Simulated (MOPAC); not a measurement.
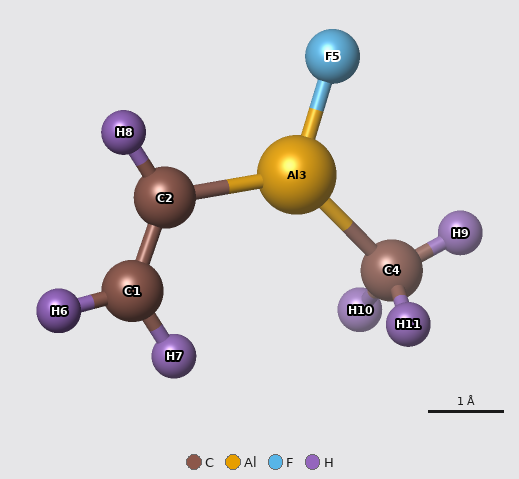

Fig. 1: The structure (ball-and-stick view, seen at a tilt; atoms are numbered from 1 in the order of the input). Sticks mark near contacts. Bond lengths as drawn: Al–C 1.91 to 1.93 Å, Al–F 1.66 Å, C–C 1.33 Å and C–H 1.08 to 1.09 Å.

**Frequency calculation, with input and output: C3H6AlF (part 1 of 3)**

System: C3H6AlF.
Method: PM6-D3, closed shell, dispersion D3, COSMO solvent dmso (MOPAC 23.2.5).

The geometry was optimised with PM6-D3.

### The input (input.mop)
```
pm6-d3 force thermo(298,598,100) eps=46.8 aux(precision=9) threads=1
PM6-D3 frequencies

C     -1.892993 +1     0.454429 +1    -0.307439 +1
C     -0.823211 +1     0.948801 +1    -0.916064 +1
Al     0.887532 +1     0.286265 +1    -0.371316 +1
C      1.292855 +1    -1.043494 +1     0.963450 +1
F      2.182137 +1     0.959761 +1    -1.166614 +1
H     -2.902627 +1     0.771118 +1    -0.551892 +1
H     -1.891718 +1    -0.295772 +1     0.476337 +1
H     -0.822260 +1     1.696538 +1    -1.698665 +1
H      2.372599 +1    -1.194246 +1     1.028720 +1
H      0.806442 +1    -1.985501 +1     0.694412 +1
H      0.910061 +1    -0.707703 +1     1.932027 +1
```

Machine: 1 thread of Intel Xeon (Granite Rapids), 64 GiB of memory available, shared host.

Command:
```bash
mopac input.mop
```

### Log
```
MOPAC v23.2.5
PM6-D3 CALCULATION RESULTS

 *  PM6-D3     - CORRECT DISPERSION USING D3 METHOD
 *  EPS=46.8   - USE COSMO IMPLICIT SOLVATION MODEL
 *  FORCE      - FORCE CALCULATION SPECIFIED
 *  THREADS=1  - MULTI-THREADING NOT USED
 *  AUX        - OUTPUT AUXILIARY INFORMATION
 *  THERMO     - THERMODYNAMIC QUANTITIES TO BE CALCULATED
pm6-d3 force thermo(298,598,100) eps=46.8 aux(precision=9) threads=1
 PM6-D3 frequencies

   ATOM   CHEMICAL          X               Y               Z
  NUMBER   SYMBOL      (ANGSTROMS)     (ANGSTROMS)     (ANGSTROMS)

     1       C         -1.89299300  *   0.45442900  *  -0.30743900  *
     2       C         -0.82321100  *   0.94880100  *  -0.91606400  *
     3      Al          0.88753200  *   0.28626500  *  -0.37131600  *
     4       C          1.29285500  *  -1.04349400  *   0.96345000  *
     5       F          2.18213700  *   0.95976100  *  -1.16661400  *
     6       H         -2.90262700  *   0.77111800  *  -0.55189200  *
     7       H         -1.89171800  *  -0.29577200  *   0.47633700  *
     8       H         -0.82226000  *   1.69653800  *  -1.69866500  *
     9       H          2.37259900  *  -1.19424600  *   1.02872000  *
    10       H          0.80644200  *  -1.98550100  *   0.69441200  *
    11       H          0.91006100  *  -0.70770300  *   1.93202700  *

          CARTESIAN COORDINATES

    NO.       ATOM           X           Y           Z

     1         C         -1.8930      0.4544     -0.3074
     2         C         -0.8232      0.9488     -0.9161
     3        Al          0.8875      0.2863     -0.3713
     4         C          1.2929     -1.0435      0.9634
     5         F          2.1821      0.9598     -1.1666
     6         H         -2.9026      0.7711     -0.5519
     7         H         -1.8917     -0.2958      0.4763
     8         H         -0.8223      1.6965     -1.6987
     9         H          2.3726     -1.1942      1.0287
    10         H          0.8064     -1.9855      0.6944
    11         H          0.9101     -0.7077      1.9320

           Empirical Formula: C3 H6 Al F  =    11 atoms

      MOLECULAR POINT GROUP   :   Cs

      RHF CALCULATION, NO. OF DOUBLY OCCUPIED LEVELS = 14

          HEAT OF FORMATION =    -100.929034 KCALS/MOLE

          CARTESIAN COORDINATE DERIVATIVES

   NUMBER  ATOM         X            Y            Z

     1       C     -0.038696     0.082757    -0.017871
     2       C      0.070301     0.178047    -0.088812
     3      Al      0.240000    -0.112942     0.031847
     4       C      0.176663    -0.389707     0.189328
     5       F     -0.292630    -0.072343    -0.047309
     6       H     -0.010070    -0.006639     0.022706
     7       H     -0.065210     0.018919     0.020629
     8       H      0.095996     0.078779     0.050899
     9       H      0.033130     0.109494    -0.020322
    10       H     -0.085573     0.108128    -0.046055
    11       H     -0.123911     0.005506    -0.095040

 DIPOLE           X         Y         Z       TOTAL
 POINT-CHG.    -3.187     0.336     0.023     3.204
 HYBRID         0.074    -0.036    -0.003     0.083
 SUM           -3.112     0.300     0.020     3.127

          GRADIENT NORM =   0.72066

          MOLECULAR WEIGHT =   88.06

          ROTATIONAL CONSTANTS IN CM(-1)

          A =    0.18109237   B =    0.09316338   C =    0.06224351

           PRINCIPAL MOMENTS OF INERTIA IN UNITS OF 10**(-40)*GRAM-CM**2

          A =      154.5772   B =      300.4695   C =      449.7297

          ORIENTATION OF MOLECULE IN FORCE CALCULATION

    NO.       ATOM         X         Y         Z

     1          C      -1.9396   -1.4616    0.0006
     2          C      -0.6133   -1.4616    0.0006
     3         Al       0.2696    0.2363    0.0006
     4          C      -0.5116    1.9981    0.0140
     5          F       1.9298    0.1595   -0.0131
     6          H      -2.5237   -2.3771    0.0010
     7          H      -2.5779   -0.5842    0.0005
     8          H       0.0253   -2.3355    0.0015
     9          H       0.2732    2.7577    0.0135
    10          H      -1.1315    2.1116    0.9079
    11          H      -1.1396    2.1187   -0.8739

    FIRST DERIVATIVES WILL BE USED IN THE CALCULATION OF SECOND DERIVATIVES

          ESTIMATED TIME TO COMPLETE CALCULATION =        1.03 SECONDS

    FOR POINT-GROUP Cs   THERE ARE   2 UNIQUE SYMMETRY FUNCTIONS.

 STEP:   1 TIME =     0.01 SECS, INTEGRAL =      0.01 TIME LEFT: 172799.98
 STEP:   2 TIME =     0.01 SECS, INTEGRAL =      0.02 TIME LEFT: 172799.97
 STEP:   3 TIME =     0.00 SECS, INTEGRAL =      0.02 TIME LEFT: 172799.97
 STEP:   4 TIME =     0.01 SECS, INTEGRAL =      0.02 TIME LEFT: 172799.96
 STEP:   5 TIME =     0.01 SECS, INTEGRAL =      0.03 TIME LEFT: 172799.95
 STEP:   6 TIME =     0.01 SECS, INTEGRAL =      0.04 TIME LEFT: 172799.95
 STEP:   7 TIME =     0.01 SECS, INTEGRAL =      0.05 TIME LEFT: 172799.94
 STEP:   8 TIME =     0.01 SECS, INTEGRAL =      0.05 TIME LEFT: 172799.93
 STEP:   9 TIME =     0.01 SECS, INTEGRAL =      0.06 TIME LEFT: 172799.92
 STEP:  10 TIME =     0.01 SECS, INTEGRAL =      0.07 TIME LEFT: 172799.91
 STEP:  11 TIME =     0.01 SECS, INTEGRAL =      0.08 TIME LEFT: 172799.91
 STEP:  12 TIME =     0.01 SECS, INTEGRAL =      0.09 TIME LEFT: 172799.90
 STEP:  13 TIME =     0.01 SECS, INTEGRAL =      0.09 TIME LEFT: 172799.89
 STEP:  14 TIME =     0.01 SECS, INTEGRAL =      0.10 TIME LEFT: 172799.88
 STEP:  15 TIME =     0.01 SECS, INTEGRAL =      0.11 TIME LEFT: 172799.88
 STEP:  16 TIME =     0.01 SECS, INTEGRAL =      0.12 TIME LEFT: 172799.87
 STEP:  17 TIME =     0.01 SECS, INTEGRAL =      0.12 TIME LEFT: 172799.86
 STEP:  18 TIME =     0.01 SECS, INTEGRAL =      0.13 TIME LEFT: 172799.85
 STEP:  19 TIME =     0.00 SECS, INTEGRAL =      0.13 TIME LEFT: 172799.85
 STEP:  20 TIME =     0.01 SECS, INTEGRAL =      0.14 TIME LEFT: 172799.84
 STEP:  21 TIME =     0.01 SECS, INTEGRAL =      0.15 TIME LEFT: 172799.84
 STEP:  22 TIME =     0.01 SECS, INTEGRAL =      0.16 TIME LEFT: 172799.83
 STEP:  23 TIME =     0.01 SECS, INTEGRAL =      0.16 TIME LEFT: 172799.82
 STEP:  24 TIME =     0.01 SECS, INTEGRAL =      0.17 TIME LEFT: 172799.81
 STEP:  25 TIME =     0.01 SECS, INTEGRAL =      0.18 TIME LEFT: 172799.80
 STEP:  26 TIME =     0.01 SECS, INTEGRAL =      0.19 TIME LEFT: 172799.80
 STEP:  27 TIME =     0.01 SECS, INTEGRAL =      0.20 TIME LEFT: 172799.79
 STEP:  28 TIME =     0.01 SECS, INTEGRAL =      0.20 TIME LEFT: 172799.78
 STEP:  29 TIME =     0.00 SECS, INTEGRAL =      0.20 TIME LEFT: 172799.78
 STEP:  30 TIME =     0.01 SECS, INTEGRAL =      0.21 TIME LEFT: 172799.77
 STEP:  31                       INTEGRAL =      0.21 TIME LEFT: 172799.77
 STEP:  32                       INTEGRAL =      0.21 TIME LEFT: 172799.77
 STEP:  33                       INTEGRAL =      0.21 TIME LEFT: 172799.77

(To convert to Hartree/Bohr^2, multiply by (10^(-21) x N x a0^2)/(4.184 x 627.51) =  0.0642)

           FORCE MATRIX IN MILLIDYNES/ANGSTROM

                  C  1       C  2      Al  3       C  4       F  5       H  6
 ------------------------------------------------------------------------------
     C    1  37.838757
     C    2  33.602293  37.912852
    Al    3   0.421358   3.824880  10.237402
     C    4   0.024758   0.290523   3.387581  10.297728
     F    5   0.095570   0.372805   4.774698   0.399697   5.426977
     H    6   3.531971   0.759933   0.115311   0.013231   0.014934   4.236223
     H    7   3.562756   0.685211   0.159289   0.018333   0.019997   0.446080
     H    8   0.692150   3.598979   0.465510   0.050829   0.025490   0.075618
     H    9   0.004900   0.044655   0.546583   3.529230   0.037815   0.001288
     H   10   0.003480   0.027391   0.565043   3.513374   0.041212   0.002178
     H   11   0.003852   0.026722   0.562617   3.504878   0.044343   0.001624

                  H  7       H  8       H  9       H 10       H 11
 ------------------------------------------------------------------
     H    7   4.248856
     H    8   0.155233   4.329358
     H    9   0.001394   0.008390   4.249355
     H   10   0.002354   0.003264   0.435077   4.229382
     H   11   0.002721   0.003500   0.435694   0.442135   4.229382

          HEAT OF FORMATION =    -100.929034 KCALS/MOLE

          ZERO POINT ENERGY      49.677 KCAL/MOL

         NOTE: SYSTEM IS NOT A GROUND STATE, THEREFORE ZERO POINT
         ENERGY IS NOT MEANINGFULL. ZERO POINT ENERGY PRINTED
         DOES NOT INCLUDE THE  1 IMAGINARY FREQUENCIES

           NORMAL COORDINATE ANALYSIS (Total motion = 1 Angstrom)

   Root No.       1         2         3         4         5         6         7         8

                 1 A"      2 A"      1 A'      3 A"      2 A'      3 A'      4 A"      4 A'

                 -30.3      32.7     131.1     219.6     220.1     347.9     524.6     747.9

           1   -0.0004   -0.0000   -0.0131   -0.0001   -0.0436    0.0794    0.0001    0.0220
           2    0.0004    0.0000    0.0843    0.0001   -0.0097    0.0810   -0.0001    0.0272
           3   -0.0728   -0.0042    0.0006   -0.0149    0.0003   -0.0000    0.0146   -0.0001
           4    0.0005    0.0001   -0.0128   -0.0002   -0.0431    0.0790   -0.0004    0.0196
           5   -0.0004   -0.0001   -0.0005    0.0001   -0.0459   -0.0660    0.0004    0.0941
           6    0.0820    0.0233    0.0002   -0.0353    0.0002   -0.0007   -0.0749    0.0003
           7    0.0001    0.0000    0.0327    0.0005   -0.0121   -0.0501    0.0001    0.0009
           8   -0.0001   -0.0000   -0.0246   -0.0005   -0.0636   -0.0158   -0.0001   -0.0082
           9    0.0193    0.0042   -0.0003    0.0963   -0.0004    0.0002    0.0243   -0.0000
          10    0.0001    0.0000   -0.0668   -0.0002    0.0967    0.0119   -0.0000    0.0399
          11   -0.0001   -0.0000   -0.0669    0.0002   -0.0124    0.0097    0.0000   -0.0837
          12    0.0173    0.0053   -0.0001   -0.0500   -0.0008   -0.0002   -0.0001   -0.0006
          13   -0.0003   -0.0001    0.0314   -0.0003   -0.0012   -0.0518   -0.0000   -0.0649
          14    0.0002    0.0001    0.0251    0.0004    0.1358   -0.0094    0.0000    0.0042
          15   -0.0440   -0.0224   -0.0001   -0.0503    0.0008    0.0003   -0.0057    0.0005
          16   -0.0004   -0.0000   -0.0737   -0.0008   -0.0694   -0.0418    0.0023    0.1655
          17    0.0003    0.0000    0.1232    0.0006    0.0063    0.1602   -0.0019   -0.0715
          18   -0.0627    0.0004    0.0012   -0.1314    0.0008    0.0011    0.3888   -0.0014
          19   -0.0013   -0.0002    0.0415    0.0007   -0.0217    0.1750   -0.0017   -0.0897
          20    0.0011    0.0002    0.1250   -0.0006    0.0067    0.1553    0.0014   -0.0620
          21   -0.2256   -0.0339    0.0004    0.1210   -0.0001   -0.0003   -0.2903    0.0001
          22    0.0014    0.0003   -0.0591   -0.0010   -0.0642    0.0543    0.0007    0.0453
          23   -0.0011   -0.0003   -0.0316    0.0007   -0.0617   -0.0724   -0.0006    0.1045
          24    0.2333    0.0532    0.0003   -0.1634    0.0006   -0.0005    0.1203    0.0002
          25   -0.0004    0.0017   -0.1176   -0.0004    0.1612    0.0572   -0.0001    0.0374
          26    0.0003   -0.0014   -0.0161    0.0004   -0.0779   -0.0341    0.0001   -0.0777
          27   -0.0623    0.2836    0.0004   -0.0969   -0.0014   -0.0007   -0.0139   -0.0005
          28    0.0634   -0.2278   -0.0757   -0.0288    0.1098    0.0213   -0.0121    0.0348
          29    0.0284   -0.0962   -0.1088    0.0830    0.0403    0.0488    0.0281   -0.1008
          30    0.0577   -0.1412   -0.0009   -0.0823   -0.0003    0.0005   -0.0138    0.0037
          31   -0.0627    0.2261   -0.0757    0.0281    0.1098    0.0213    0.0119    0.0348
          32   -0.0290    0.0976   -0.1090   -0.0821    0.0404    0.0487   -0.0280   -0.1007
          33    0.0581   -0.1429    0.0005   -0.0834   -0.0009   -0.0007   -0.0142   -0.0051

   Root No.       9        10        11        12        13        14        15        16

                 5 A'      5 A"      6 A'      6 A"      7 A'      8 A'      7 A"      9 A'

                 878.9     881.0     933.6     946.8     951.0    1046.3    1052.5    1222.1

           1    0.0081    0.0000   -0.0082    0.0001   -0.0089   -0.0004   -0.0006   -0.0006
           2    0.0230   -0.0000   -0.0252   -0.0001   -0.0306   -0.0371    0.0005    0.0009
           3    0.0001    0.0006   -0.0001    0.0139   -0.0001   -0.0002   -0.1024    0.0000
           4    0.0072    0.0000   -0.0072   -0.0004   -0.0077   -0.0021    0.0002   -0.0005
           5    0.0320   -0.0000   -0.0131    0.0003   -0.0101    0.0584   -0.0001   -0.0010
           6    0.0001    0.0008   -0.0000   -0.0663   -0.0000    0.0002    0.0285    0.0000
           7   -0.0362   -0.0001    0.0454    0.0000   -0.0481   -0.0014    0.0000   -0.0009
           8   -0.0176    0.0001    0.0255   -0.0000    0.0601   -0.0396    0.0000   -0.0001
           9    0.0001   -0.0191   -0.0001    0.0042    0.0006   -0.0002    0.0005    0.0000
          10   -0.0419    0.0004   -0.0352   -0.0000    0.0410   -0.0108    0.0000   -0.0424
          11   -0.0118   -0.0003   -0.0313    0.0000   -0.0847    0.0231   -0.0000   -0.0101
          12    0.0002    0.0640    0.0000   -0.0045   -0.0006    0.0003    0.0002    0.0002
          13    0.0568    0.0000   -0.0427   -0.0000    0.0465    0.0008   -0.0000    0.0003
          14   -0.0042   -0.0000    0.0007    0.0000   -0.0011    0.0001    0.0000   -0.0001
          15   -0.0004    0.0025    0.0003   -0.0007   -0.0003   -0.0000   -0.0002   -0.0000
          16    0.1135   -0.0001   -0.1081   -0.0009   -0.1684   -0.1784    0.0025    0.0029
          17   -0.0530    0.0001    0.0489    0.0007    0.0864    0.1001   -0.0021   -0.0017
          18   -0.0009   -0.0225    0.0009   -0.1507    0.0015    0.0015    0.4206   -0.0000
          19   -0.0795    0.0001    0.0800    0.0013    0.1134    0.1628    0.0025   -0.0021
          20   -0.0479   -0.0001    0.0468   -0.0011    0.0740    0.1077   -0.0021   -0.0005
          21    0.0003    0.0234   -0.0003    0.2174   -0.0003   -0.0004    0.4245    0.0000
          22    0.0108    0.0002   -0.0149    0.0029    0.0684    0.2439    0.0001    0.0073
          23    0.0311   -0.0001   -0.0159   -0.0024    0.0519    0.2330   -0.0001    0.0050
          24    0.0001    0.0292    0.0000    0.4901   -0.0002   -0.0004    0.0215   -0.0000
          25    0.1583   -0.0007    0.1889    0.0001    0.0446   -0.0245    0.0000   -0.1097
          26   -0.1952    0.0006   -0.2297   -0.0001   -0.0763    0.0292   -0.0000    0.0894
          27   -0.0018   -0.1272   -0.0022    0.0084   -0.0006    0.0004    0.0002    0.0011
          28    0.0069   -0.1403    0.0231    0.0092    0.0301   -0.0109    0.0002    0.3218
          29    0.1496    0.3089    0.1410   -0.0189   -0.1150    0.0292   -0.0005    0.0158
          30    0.0026   -0.1057    0.0053    0.0064    0.0120   -0.0059    0.0004    0.2346
          31    0.0068    0.1391    0.0231   -0.0091    0.0299   -0.0108   -0.0002    0.3190
          32    0.1497   -0.3079    0.1410    0.0188   -0.1148    0.0292    0.0005    0.0181
          33   -0.0011   -0.1104   -0.0043    0.0067   -0.0133    0.0065    0.0004   -0.2381

   Root No.      17        18        19        20        21        22        23        24

                 8 A"     10 A'     11 A'     12 A'     13 A'      9 A"     14 A'     15 A'

                1223.5    1233.9    1268.4    1345.1    2671.0    2700.7    2703.6    2705.7
```

The MOPAC run behind this (11 atoms in its input) took 0.26 s on one thread of Intel Xeon 6975P-C (Granite Rapids). The machine was shared with other jobs.
